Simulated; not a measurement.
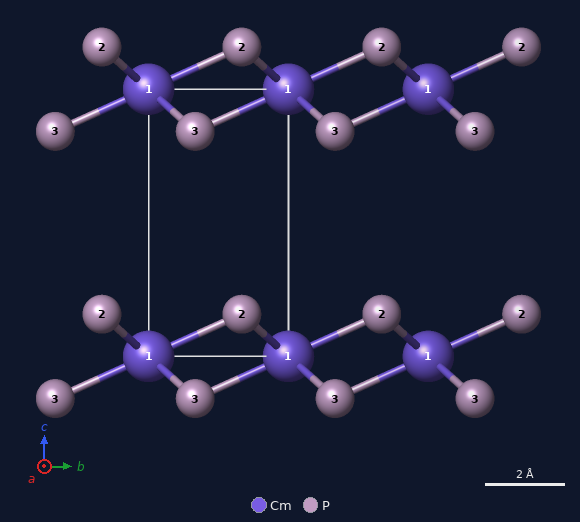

Starting structure of solid CmP$_{2}$ (built on the CdI2 type) (coarse preliminary run). A ball-and-stick model of the cell of the calculation, repeated 1 × 2 × 1 with one cell outlined, seen along the a axis.

Case: volume 33.657 Å^3/atom.

All numbers below come from an electronic-structure code, DFT PBEsol, scalar-relativistic, plane waves, PAW.

Input file:
```yaml
crystal:
  lattice:
    - [4.1309353484, 0.0, 0.0]
    - [-2.0654676742, 3.5774949531, 0.0]
    - [0.0, 0.0, 6.8323252452]
  atoms:
    - { symbol: Cm, position: [0.0, 0.0, 0.0], spin: 6.54 }
    - { symbol: P, position: [0.3333333333, 0.6666666667, 0.1578518872] }
    - { symbol: P, position: [0.6666666667, 0.3333333333, 0.8421481128] }
basis:
  ecutwfc: 420
  ecutrho_ratio: 4
kpoints:
  mp_grid: { grid: [6, 6, 4] }
hamiltonian:
  xc: pbesol
scf:
  occupations: { method: gaussian, width: 0.05 }
output:
  forces: true
  stress: true
  eigenvalues: true
  populations: true
magnetization:
  spin_polarized: true
relax:
  f_tol: 0.04
  max_steps: 40
  cell: { stress_tol: 0.4, fix: [volume] }
```

Question: What does the optimiser find from here?

Answer: Over 2 accepted moves (3 points after the start) the energy falls by 9.6 meV per atom. Largest force component: 0.28 eV/Å at the start, 0.03 eV/Å at the end. Pressure: 1.70 GPa at the start and −0.18 GPa at the end. At 1 point the geometry stayed and the basis and grid were re-selected for the new cell (energy shift of less than 0.05 meV per atom at most each time). The largest moves relative to the cell, 0.065 Å, are those of P2 and P3. P3 goes along −c. Cm stays in place. The drawn cell changes at constant volume: a = b 4.131 → 4.176 Å (+1.1 %), c 6.832 → 6.685 Å (−2.2 %). Among the contacts that change: Cm1–P2 2.618 → 2.659 Å. The space group stays P-3m1 (No. 164). The run may lie on a higher electronic state than the lowest, so the end point isn't shown to be the ground-state structure.

Final geometry:

```
Cm P
1.0
     4.17611    0.00000    0.00000
    -2.08806    3.61662    0.00000
     0.00000    0.00000    6.68530
Cm P
1 2
Direct
  0.00000 0.00000 0.00000
  0.33333 0.66667 0.16755
  0.66667 0.33333 0.83245
```

The end point in the same view:

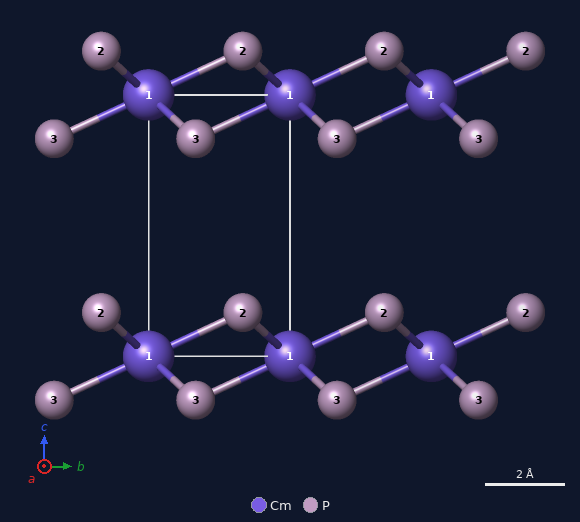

Run time: the PBEsol fixed-volume relaxation behind this (3 atoms in its input) needed 11 s (wall time) on 4 threads (processor not recorded). The program was a development build.
